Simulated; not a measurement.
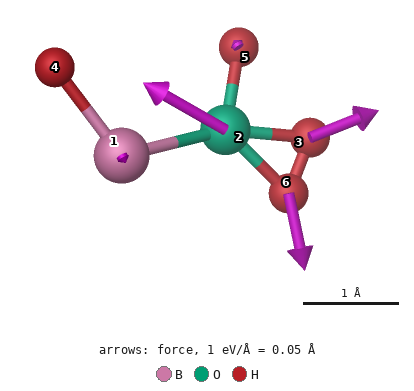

Starting geometry of BH4O (charge +1) with the computed forces as purple arrows. Style: ball-and-stick. Shown at a tilt.

The calculation used an electronic-structure code, RKS PBE-D4/def2-SVP.

Input file:
```yaml
crystal:
  periodic: [false, false, false]
  atoms:
    - {symbol: B, position_ang: [-0.048578, -0.717248, -0.176795]}
    - {symbol: O, position_ang: [0.045959, 0.678542, 0.167255]}
    - {symbol: H, position_ang: [0.447525, 1.488083, 0.519800]}
    - {symbol: H, position_ang: [-1.149603, -1.137427, -0.142115]}
    - {symbol: H, position_ang: [-0.728405, 1.220353, 0.405357]}
    - {symbol: H, position_ang: [0.890008, 1.165604, 0.182750]}
basis:
  gaussian: {orbitals: def2-SVP}
total_charge: 1
hamiltonian: {xc: pbe, dispersion: d4}
relax: {f_tol: 0.03, max_steps: 250}
```

Run as
```bash
dft run in.yaml --threads 2 --pin off --events-out ev --progress --plain --max-ram 4352MiB
```

What follows when this structure is relaxed?

Answer. It isn't relaxed: the largest force vector, on O2, is 21.11 eV/Å. The final displacements follow the starting forces only in part (cosine between the two patterns 0.41). After 17 geometry steps the energy has fallen by 1264.3 kJ/mol. The largest force component goes from 16 to 0.026 eV/Å. The largest move after the best rigid fit is that of H6, 0.99 Å. By element the largest moves are H 0.99 Å, B 0.82 Å, O 0.64 Å. Among the contacts that change: O2–H3 0.970 → 2.455 Å, O2–H6 0.975 → 2.455 Å, B1–O2 1.441 → 1.226 Å, H3–H6 0.643 → 0.780 Å. Bonds break: O2–H3 (0.97 → 2.46 Å), O2–H6 (0.97 → 2.45 Å). Among the angles between lasting bonds that change: O2–B1–H4 113.5° → 180.0°, B1–O2–H5 123.0° → 179.9°.

Time and hardware: the run behind this (6 atoms in its input) took 8.5 s of wall time on 2 threads of Arm Neoverse V2. The host was shared with other jobs. The program was a development build.
